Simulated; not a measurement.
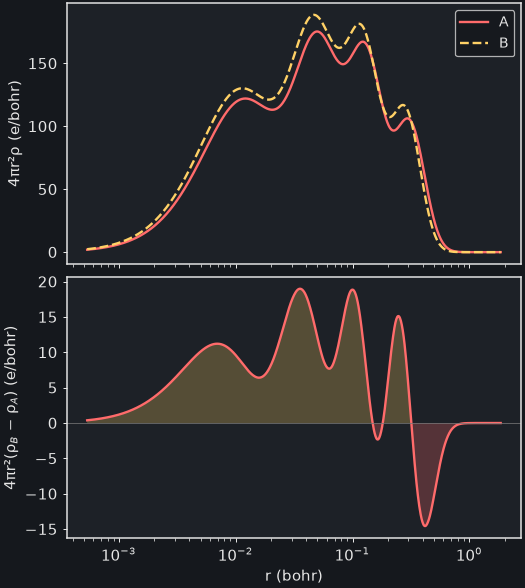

Two nuclei with the same 54 electrons, [Kr] 4d10 4f8 (high spin), were computed: Fm⁴⁶⁺; Pu⁴⁰⁺. Method: non-relativistic Kohn-Sham, r2SCAN, spin-polarised, spherical densities, point nucleus; computed with the in-house radial solver.

The plot shows both radial densities and the radial density of run B less that of run A; on the logarithmic r axis, areas aren't charges.

> Which run is A and which is B? Where does the charge move?

A is Pu⁴⁰⁺; B is Fm⁴⁶⁺. B holds 3.0 electrons more than A where the difference is positive (most at r = 0.036 bohr) and 3.0 electrons fewer where it is negative (most at r = 0.42 bohr), with no net change. The larger nuclear charge draws every shell in.

Run times: two timed runs behind this took 0.11 s of wall time each, on one thread (processor not recorded).
